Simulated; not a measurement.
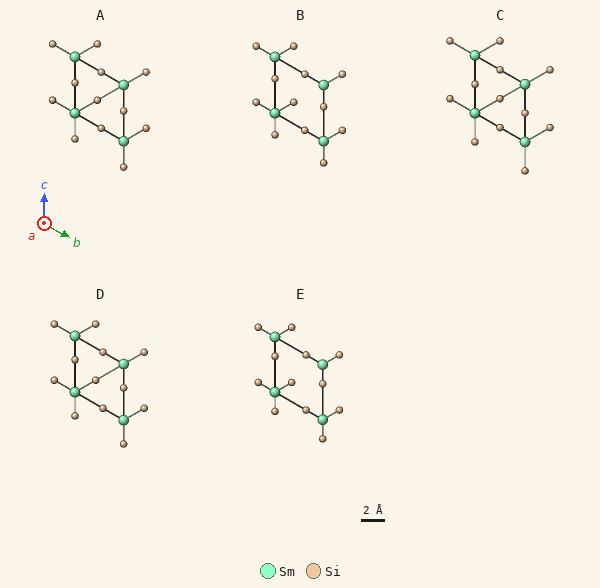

5 geometries from one relaxation of crystalline SmSi$_{4}$ (a generated structure, set up in I-43m) (coarse preliminary run), in shuffled order. Style: ball-and-stick. Shown: the cell of the calculation, along the a axis.

Theory: DFT PBE, scalar-relativistic, plane waves, PAW; 4f electrons in the core of a trivalent norm-conserving potential. Set-up: plane-wave cutoff 690 eV; k-point mesh 4 × 4 × 4; occupations gaussian; smearing width 0.1 eV; no spin polarisation; cell and atoms relaxed; force threshold 0.04 eV/Å; at most 70 steps.

Put them in the order of the run, from the start to the converged end.

Answer. E, B, D, A, C. They are steps 0, 1, 2, 3, 7, at +24.967 eV per cell of the calculation, +11.963 eV per cell of the calculation, +5.347 eV per cell of the calculation, +1.503 eV per cell of the calculation relative to the last. The largest moves relative to the cell, 0.83 Å, are those of Si atoms. Sm stays in place. The volume changes by +15.0 %, with a = b = c 5.246 → 5.496 Å (+4.8 %). Some distances before and after: Si–Si 2.995 → 4.488 Å, Si–Sm 1.834 → 2.748 Å, Si–Sm 3.412 → 2.748 Å. New near contacts form, among them: Si–Sm (3.41 → 2.75 Å). The space group (tolerance 0.01 Å) goes from I-43m (No. 217) to Im-3m (No. 229). Over 6 accepted moves (7 points after the start) the energy falls by 24.967 eV per cell of the calculation. Largest force component: 11 eV/Å at the start, 0.0003 eV/Å at the end. The pressure goes from 66.13 to 0.05 GPa. At 1 point the geometry stayed and the basis and grid were re-selected for the new cell (energy shift of 1.0 meV per cell of the calculation at most each time). Cost: 11 s on 1 thread of AMD EPYC 9R45 96-Core Processor (Zen 5), with other jobs on the host, peak memory 0.41 GiB.
